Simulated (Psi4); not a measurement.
**Run report: SnH2F2, property calculation**

SnH2F2, computed with CASSCF/def2-SVP, RHF, core potentials def2 (Psi4 1.11).

The geometry comes from this level: PBE0-D4/def2-TZVP.

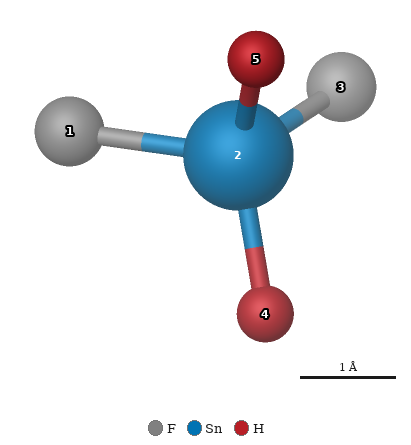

The structure (ball-and-stick view, seen at a tilt; atoms are numbered from 1 in the order of the input). Sticks mark near contacts.

### Input file (job.dat)
```
memory 1600 mb

molecule {
  0 1
  F     -0.343500    -0.356300     1.741400
  Sn     0.128900    -0.073200    -0.086200
  F     -1.231200     1.110700    -0.712400
  H     -0.087400    -1.547100    -0.889100
  H      1.583200     0.792100    -0.095000
  units angstrom
  symmetry c1
}

set globals {
  basis               def2-SVP
  puream              true
  scf_type            df
  restricted_docc     [19]
  active              [4]
  mcscf_type          df
  mcscf_maxiter       80
  mcscf_r_convergence 0.0001
  mcscf_e_convergence 1e-06
  nat_orbs            true
}

e, wfn = energy('casscf', return_wfn=True)
oeprop(wfn, 'DIPOLE', 'QUADRUPOLE', 'MULLIKEN_CHARGES', 'LOWDIN_CHARGES', title='CASSCF')
print_variables()
```

Run as:
```bash
psi4 -i job.dat -o job.out -n 1
```

### What the program printed
```
Psi4 1.11 release

   => Loading Basis Set <=

    Name: DEF2-SVP
    Role: ORBITAL
    Keyword: BASIS

    !!!  WARNING: ECP capability is in beta. Please check occupations closely.  !!!

         ---------------------------------------------------------
                                   SCF
                              RHF Reference
                        1 Threads,   1525 MiB Core
         ---------------------------------------------------------

  ==> Geometry <==

    Molecular point group: c1
    Full point group: C1

    Geometry (in Angstrom), charge = 0, multiplicity = 1:

       Center              X                  Y                   Z               Mass
    ------------   -----------------  -----------------  -----------------  -----------------
         F           -0.262494999286    -0.386282531600     1.689985160600    18.998403162730
         SN           0.209905000714    -0.103182531600    -0.137614839400   119.902201630000
         F           -1.150194999286     1.080717468400    -0.763814839400    18.998403162730
         H           -0.006394999286    -1.577082531600    -0.940514839400     1.007825032230
         H            1.664205000714     0.762117468400    -0.146414839400     1.007825032230

  Running in c1 symmetry.

  Rotational constants: A =      0.35630  B =      0.18813  C =      0.13175 [cm^-1]
  Rotational constants: A =  10681.54834  B =   5640.00999  C =   3949.61963 [MHz]
  Nuclear repulsion =  144.609737025789201

  Charge       = 0
  Multiplicity = 1
  Electrons    = 42
  Nalpha       = 21
  Nbeta        = 21

  ==> Algorithm <==

  SCF Algorithm Type is DF.
  DIIS enabled.
  MOM disabled.
  Fractional occupation disabled.
  Guess Type is SAD.
  Energy threshold   = 1.00e-08
  Density threshold  = 1.00e-08
  Integral threshold = 1.00e-12

  ==> Primary Basis <==

  Basis Set: DEF2-SVP
    Blend: DEF2-SVP
    Number of shells: 28
    Number of basis functions: 64
    Number of Cartesian functions: 68
    Spherical Harmonics?: true
    Max angular momentum: 2

  Core potential: DEF2-SVP
    Number of shells: 4
    Number of ECP primitives: 18
    Number of ECP core electrons: 28
    Max angular momentum: 3

   => Loading Basis Set <=

    Name: (DEF2-SVP AUX)
    Role: JKFIT
    Keyword: DF_BASIS_SCF

  ==> Integral Setup <==

  DFHelper Memory: AOs need 0.015 GiB; user supplied 1.118 GiB.
  SCF_SUBTYPE=INCORE selected. In-core MEM_DF algorithm will be used.
  Using in-core AOs.

  ==> MemDFJK: Density-Fitted J/K Matrices <==

    J tasked:                   Yes
    K tasked:                   Yes
    wK tasked:                   No
    Memory [MiB]:              1144
    Algorithm:                 Core
    Schwarz Cutoff:           1E-12
    Mask sparsity (%):       0.9277
    Fitting Condition:        1E-10

   => Auxiliary Basis Set <=

  Basis Set: (DEF2-SVP AUX)
    Blend: DEF2-UNIVERSAL-JKFIT
    Number of shells: 108
    Number of basis functions: 408
    Number of Cartesian functions: 535
    Spherical Harmonics?: true
    Max angular momentum: 5

  Minimum eigenvalue in the overlap matrix is 3.6119878684E-02.
  Reciprocal condition number of the overlap matrix is 9.8452618413E-03.
    Using symmetric orthogonalization.

  ==> Pre-Iterations <==

  SCF Guess: Superposition of Atomic Densities via on-the-fly atomic UHF (no occupation information).

   -------------------------
    Irrep   Nso     Nmo
   -------------------------
     A         64      64
   -------------------------
    Total      64      64
   -------------------------

  ==> Iterations <==

                           Total Energy        Delta E     RMS |[F,P]|

   @DF-RHF iter SAD:  -410.76121930209979   -4.10761e+02   0.00000e+00
   @DF-RHF iter   1:  -413.15972391062616   -2.39850e+00   8.13863e-03 DIIS/ADIIS
   @DF-RHF iter   2:  -413.21435688686182   -5.46330e-02   5.77688e-03 DIIS/ADIIS
   @DF-RHF iter   3:  -413.25589354795090   -4.15367e-02   2.58718e-04 DIIS/ADIIS
   @DF-RHF iter   4:  -413.25615011036848   -2.56562e-04   9.43743e-05 DIIS
   @DF-RHF iter   5:  -413.25619205034064   -4.19400e-05   2.28990e-05 DIIS
   @DF-RHF iter   6:  -413.25619519406968   -3.14373e-06   6.12674e-06 DIIS
   @DF-RHF iter   7:  -413.25619535896880   -1.64899e-07   2.35616e-06 DIIS
   @DF-RHF iter   8:  -413.25619537026819   -1.12994e-08   4.38195e-07 DIIS
   @DF-RHF iter   9:  -413.25619537084015   -5.71958e-10   7.37696e-08 DIIS
   @DF-RHF iter  10:  -413.25619537086618   -2.60343e-11   1.45641e-08 DIIS
   @DF-RHF iter  11:  -413.25619537086783   -1.64846e-12   3.63989e-09 DIIS
  Energy and wave function converged.

  ==> Post-Iterations <==

    Orbital Energies [Eh]
    ---------------------

    Doubly Occupied:

       1A    -26.239195     2A    -26.239178     3A     -5.929901
       4A     -4.122099     5A     -4.120970     6A     -4.118221
       7A     -1.518051     8A     -1.509888     9A     -1.388146
      10A     -1.387181    11A     -1.383951    12A     -1.376339
      13A     -1.361749    14A     -0.728635    15A     -0.625111
      16A     -0.621325    17A     -0.621276    18A     -0.603862
      19A     -0.590709    20A     -0.550272    21A     -0.490880

    Virtual:

      22A      0.092931    23A      0.107156    24A      0.118164
      25A      0.203792    26A      0.256784    27A      0.313714
      28A      0.406877    29A      0.407980    30A      0.494845
      31A      0.544060    32A      0.577419    33A      0.585924
      34A      0.740591    35A      0.902779    36A      0.912365
      37A      1.499110    38A      1.502127    39A      1.547703
      40A      1.561487    41A      1.575787    42A      1.639633
      43A      1.674823    44A      1.771641    45A      1.810404
      46A      1.865035    47A      2.016984    48A      2.021661
      49A      2.104228    50A      2.173274    51A      3.472369
      52A      3.491864    53A      3.496001    54A      3.497418
      55A      3.504335    56A      3.530745    57A      3.532037
      58A      3.562156    59A      3.632681    60A      3.633638
      61A     15.371169    62A     15.548751    63A     15.735328
      64A     52.397895

    Final Occupation by Irrep:
              A
    DOCC [    21 ]
    NA   [    21 ]
    NB   [    21 ]

  @DF-RHF Final Energy:  -413.25619537086783

   => Energetics <=

    Nuclear Repulsion Energy =            144.6097370257892010
    One-Electron Energy =                -944.6779874095464038
    Two-Electron Energy =                 386.8120550128894024
    Total Energy =                       -413.2561953708678288

Computation Completed

Properties will be evaluated at   0.000000,   0.000000,   0.000000 [a0]

Properties computed using the SCF density matrix

 Multipole Moments:

 ------------------------------------------------------------------------------------
     Multipole            Electronic (a.u.)      Nuclear  (a.u.)        Total (a.u.)
 ------------------------------------------------------------------------------------

 L = 1.  Multiply by 2.5417464519 to convert [e a0] to [Debye]
 Dipole X            :         13.3645645          -12.1669827            1.1975818
 Dipole Y            :         -6.5695301            5.9808578           -0.5886723
 Dipole Z            :         -8.7617492            7.9766790           -0.7850701
 Magnitude           :                                                    1.5482482

 ------------------------------------------------------------------------------------

	total time  =          1 seconds =       0.02 minutes
  Constructing Basis Sets for MCSCF...

   => Loading Basis Set <=

    Name: (DEF2-SVP AUX)
    Role: JKFIT
    Keyword: DF_BASIS_SCF

         ---------------------------------------------------------
                Multi-Configurational Self-Consistent Field
                            (a 'D E T C I' module)

         ---------------------------------------------------------

   ==> Parameters <==

    EX LEVEL       =        4      H0 BLOCKSIZE  =     1000
    VAL EX LEVEL   =        0      H0 GUESS SIZE =     1000
    H0COUPLINGSIZE =        0      H0 COUPLING   =       NO
    MAXITER        =       12      NUM PRINT     =       20
    NUM ROOTS      =        1      ICORE         =        1
    PRINT LVL      =        1      FCI           =      YES
    R CONV         = 1.00e-07      MIXED         =      YES
    E CONV         = 1.00e-06      MIXED4        =      YES
    R4S            =       NO      REPL OTF      =       NO
    DIAG METHOD    =      SEM      FOLLOW ROOT   =        0
    PRECONDITIONER = DAVIDSON      UPDATE        = DAVIDSON
    S              =   0.0000      Ms0           =      YES
    GUESS VECTOR   =  H0BLOCK      OPENTYPE      =     NONE
    COLLAPSE SIZE  =        1      HD AVG        = EVANGELISTI
    MAX NUM VECS   =       13      REF SYM       =     AUTO
    IOPEN        =       NO

    EX ALLOW       =  1  1  1  1
    STATE AVERAGE  =  0(1.00)

   ==> CI Orbital and Space information <==

   ------------------------------------
               Space    Total     A
   ------------------------------------
                 Nso       64    64
                 Nmo       64    64
               Ndocc       21    21
               Nsocc        0     0
   ------------------------------------
               MCSCF Spaces
   ------------------------------------
         Frozen DOCC        0     0
     Restricted DOCC       19    19
              Active        4     4
     Restricted UOCC       41    41
         Frozen UOCC        0     0
   ------------------------------------

   ==> Setting up CI strings <==

    There are 6 alpha and 6 beta strings
    The CI space requires 36 (3.60E+01) determinants and 1 blocks

   ==> Setting up DF-MCSCF integrals <==

  DFHelper Memory: AOs need 0.015 GiB; user supplied 1.192 GiB.
  SCF_SUBTYPE=INCORE selected. In-core MEM_DF algorithm will be used.
  Using in-core AOs.

  ==> MemDFJK: Density-Fitted J/K Matrices <==

    J tasked:                   Yes
    K tasked:                   Yes
    wK tasked:                   No
    Memory [MiB]:              1220
    Algorithm:                 Core
    Schwarz Cutoff:           1E-12
    Mask sparsity (%):       0.9277
    Fitting Condition:        1E-10

   => Auxiliary Basis Set <=

  Basis Set: (DEF2-SVP AUX)
    Blend: DEF2-UNIVERSAL-JKFIT
    Number of shells: 108
    Number of basis functions: 408
    Number of Cartesian functions: 535
    Spherical Harmonics?: true
    Max angular momentum: 5

  DFHelper Memory: AOs need 0.015 GiB; user supplied 1.192 GiB.
  SCF_SUBTYPE=INCORE selected. In-core MEM_DF algorithm will be used.
  Using in-core AOs.

   ==> Starting DF-MCSCF iterations <==

           Iter         Total Energy       Delta E   Orb RMS    CI RMS  NCI NORB
   @DF-MCSCF  1:   -413.257392042052   -1.1967e-03  2.18e-04  1.14e-13    1    1  Initial CI
      Warning! Maxstep = 0.59, scaling to 0.50
   @DF-MCSCF  2:   -413.265810339343   -8.4183e-03  1.12e-03  2.16e-08    6    1  TS
   @DF-MCSCF  3:   -413.269080918516   -3.2706e-03  7.20e-04  2.91e-07    5    1  TS
   @DF-MCSCF  4:   -413.270135110409   -1.0542e-03  4.06e-04  9.94e-08    5    1  TS, DIIS
   @DF-MCSCF  5:   -413.270422944049   -2.8783e-04  2.28e-04  4.77e-08    5    1  TS, DIIS
   @DF-MCSCF  6:   -413.270537745766   -1.1480e-04  7.61e-05  8.61e-08    5    1  TS, DIIS
   @DF-MCSCF  7:   -413.270541669860   -3.9241e-06  3.67e-05  9.90e-09    6    1  TS, DIIS
   @DF-MCSCF  8:   -413.270561614849   -1.9945e-05  8.92e-05  2.70e-08    6    1  TS, DIIS
   @DF-MCSCF  9:   -413.270541230969    2.0384e-05  3.08e-05  1.72e-08    6    1  TS, DIIS
   @DF-MCSCF 10:   -413.270540278125    9.5284e-07  1.12e-05  7.37e-09    6    1  TS, DIIS

          @DF-MCSCF has converged!

   @DF-MCSCF Final Energy: -413.270540278125281

   Computing CI Natural Orbitals

   ==> Starting CI iterations <==

    H0 Block Eigenvalue = -413.27054028

    Simultaneous Expansion Method (Block Davidson Method)
    Using 1 initial trial vectors

     Iter   Root       Total Energy       Delta E      C RMS

   @CI  0:     0   -413.270540278125   -4.1950E+00   3.0494E-13
    Warning: Norm of correction (root 0) is < 1.0E-13
   @CI  1:     0   -413.270540278125   0.0000E+00   5.5252E-14 c

   ==> Energetics <==

    SCF energy =         -413.256195370867829
    Total MCSCF energy = -413.270540278125281

   ==> MCSCF root 0 information <==

    MCSCF Root 0 energy =  -413.270540278125168

   Active Space Natural occupation numbers:

         A   1.991432         A   1.984283         A   0.020696
         A   0.003589

   The 20 most important determinants:

    *   1    0.993929  (    0,    0)  20AX 21AX
    *   2   -0.087293  (    1,    1)  20AX 22AX
    *   3   -0.051873  (    2,    2)  21AX 22AX
    *   4   -0.039449  (    4,    4)  21AX 23AX
    *   5   -0.013768  (    3,    3)  20AX 23AX
    *   6    0.005033  (    5,    5)  22AX 23AX
    *   7    0.003423  (    3,    5)  20AA 22AB 23AX
    *   8    0.003423  (    5,    3)  20AB 22AA 23AX
    *   9    0.000068  (    3,    4)  20AA 21AB 23AX
    *  10    0.000068  (    4,    3)  20AB 21AA 23AX
    *  11   -0.000032  (    0,    2)  20AA 21AX 22AB
    *  12   -0.000032  (    2,    0)  20AB 21AX 22AA
    *  13    0.000029  (    4,    5)  21AA 22AB 23AX
    *  14    0.000029  (    5,    4)  21AB 22AA 23AX
    *  15   -0.000025  (    1,    2)  20AA 21AB 22AX
    *  16   -0.000025  (    2,    1)  20AB 21AA 22AX
    *  17    0.000010  (    2,    3)  20AB 21AA 22AA 23AB
    *  18    0.000010  (    3,    2)  20AA 21AB 22AB 23AA
    *  19    0.000010  (    1,    4)  20AA 21AB 22AA 23AB
    *  20    0.000010  (    4,    1)  20AB 21AA 22AB 23AA

Properties will be evaluated at   0.000000,   0.000000,   0.000000 [a0]

Properties computed using the CASSCF density matrix

 Multipole Moments:

 ------------------------------------------------------------------------------------
     Multipole            Electronic (a.u.)      Nuclear  (a.u.)        Total (a.u.)
 ------------------------------------------------------------------------------------

 L = 1.  Multiply by 2.5417464519 to convert [e a0] to [Debye]
 Dipole X            :         13.3579972          -12.1669827            1.1910145
 Dipole Y            :         -6.5667821            5.9808578           -0.5859242
 Dipole Z            :         -8.7577267            7.9766790           -0.7810477
 Magnitude           :                                                    1.5400839

 ------------------------------------------------------------------------------------

Properties will be evaluated at   0.000000,   0.000000,   0.000000 [a0]

Properties computed using the CASSCF density matrix

 Multipole Moments:

 ------------------------------------------------------------------------------------
     Multipole            Electronic (a.u.)      Nuclear  (a.u.)        Total (a.u.)
 ------------------------------------------------------------------------------------

 L = 1.  Multiply by 2.5417464519 to convert [e a0] to [Debye]
 Dipole X            :         13.3579972          -12.1669827            1.1910145
 Dipole Y            :         -6.5667821            5.9808578           -0.5859242
 Dipole Z            :         -8.7577267            7.9766790           -0.7810477
 Magnitude           :                                                    1.5400839

 L = 2.  Multiply by 1.3450342976 to convert [e a0^2] to [Debye ang]
 Quadrupole XX       :        -84.9293608           58.0855515          -26.8438093
 Quadrupole XY       :         35.4037984          -33.8280895            1.5757088
 Quadrupole XZ       :        -11.4892240           10.8602064           -0.6290175
 Quadrupole YY       :        -80.8897504           54.1256236          -26.7641268
 Quadrupole YZ       :         43.5712102          -41.4973660            2.0738441
 Quadrupole ZZ       :       -144.9849283          115.2661328          -29.7187955
 Traceless XX        :         18.6719857          -17.7402178            0.9317679
 Traceless YY        :         22.7115961          -21.7001457            1.0114504
 Traceless ZZ        :        -41.3835818           39.4403635           -1.9432183

 ------------------------------------------------------------------------------------
  Mulliken Charges: (a.u.)
   Center  Symbol    Alpha    Beta     Spin     Total
       1     F     4.79367  4.79367  0.00000 -0.58734
       2    SN    10.29296 10.29296  0.00000  1.41408
       3     F     4.79367  4.79367  0.00000 -0.58734
       4     H     0.55980  0.55980  0.00000 -0.11961
       5     H     0.55989  0.55989  0.00000 -0.11979

   Total alpha = 21.00000, Total beta = 21.00000, Total charge = -0.00000

  Lowdin Charges: (a.u.)
   Center  Symbol    Alpha    Beta     Spin     Total
       1     F     4.70840  4.70840  0.00000 -0.41679
       2    SN    10.48507 10.48507  0.00000  1.02986
       3     F     4.70840  4.70840  0.00000 -0.41681
       4     H     0.54904  0.54904  0.00000 -0.09808
       5     H     0.54909  0.54909  0.00000 -0.09819

  Total alpha = 21.00000, Total beta = 21.00000, Total charge = -0.00000

  Variable Map:
  ----------------------------------------------------------------------------
  "CI CORRELATION ENERGY"        =>      -0.014344907257
  "CI ROOT 0 CORRELATION ENERGY" =>      -0.014344907257
  "CI ROOT 0 TOTAL ENERGY"       =>    -413.270540278125
  "CI TOTAL ENERGY"              =>    -413.270540278125
  "CURRENT CORRELATION ENERGY"   =>      -0.014344907257
  "CURRENT ENERGY"               =>    -413.270540278125
  "CURRENT REFERENCE ENERGY"     =>    -413.256195370868
  "DD SOLVATION ENERGY"          =>       0.000000000000
  "DETCI AVG DVEC NORM"          =>       0.000000000000
  "FCI CORRELATION ENERGY"       =>      -0.014344907257
  "FCI TOTAL ENERGY"             =>    -413.270540278125
  "HF KINETIC ENERGY"            =>     282.559523384700
  "HF POTENTIAL ENERGY"          =>    -695.815718755568
  "HF TOTAL ENERGY"              =>    -413.256195370868
  "HF VIRIAL RATIO"              =>       2.462545627274
  "MCSCF TOTAL ENERGY"           =>    -413.270540278125
  "NUCLEAR REPULSION ENERGY"     =>     144.609737025789
  "ONE-ELECTRON ENERGY"          =>    -944.677987409546
  "PCM POLARIZATION ENERGY"      =>       0.000000000000
  "PE ENERGY"                    =>       0.000000000000
  "SCF ITERATION ENERGY"         =>    -413.256195370868
  "SCF ITERATIONS"               =>      11.000000000000
  "SCF TOTAL ENERGY"             =>    -413.256195370868
  "TWO-ELECTRON ENERGY"          =>     386.812055012889

  Array Variable Map:
  ----------------------------------------------------------------------------
  "CASSCF DIPOLE"                =>       1.191014521443 ... -0.781047727102 1 by 3
  "CASSCF QUADRUPOLE"            =>     -26.843809278160 ... -29.718795549719 1 by 6
  "CURRENT DIPOLE"               =>       1.197581825006 ... -0.785070149145 1 by 3
  "SCF DIPOLE"                   =>       1.197581825006 ... -0.785070149145 1 by 3
  "SCF TOTAL ENERGIES"           =>    -410.761219302100 ... -413.256195370868 1 by 12

    Psi4 run time: 0:00:01.66
```

### Summary

| quantity | value |
| --- | --- |
| outcome | converged |
| total energy | −413.270540 hartree |
| SCF energy | −413.256195 hartree |
| CASSCF energy | −413.270540 hartree |
| correlation energy | −0.014345 hartree |
| basis functions | 64 |
| hardware | 1 thread of AMD EPYC (Zen 5), 64 GiB of memory available, shared host |
| wall time | 2.6 s |
| peak memory | 0.23 GiB |

The record of the run, not the program, notes: active space taken by orbital order; may be a local solution.
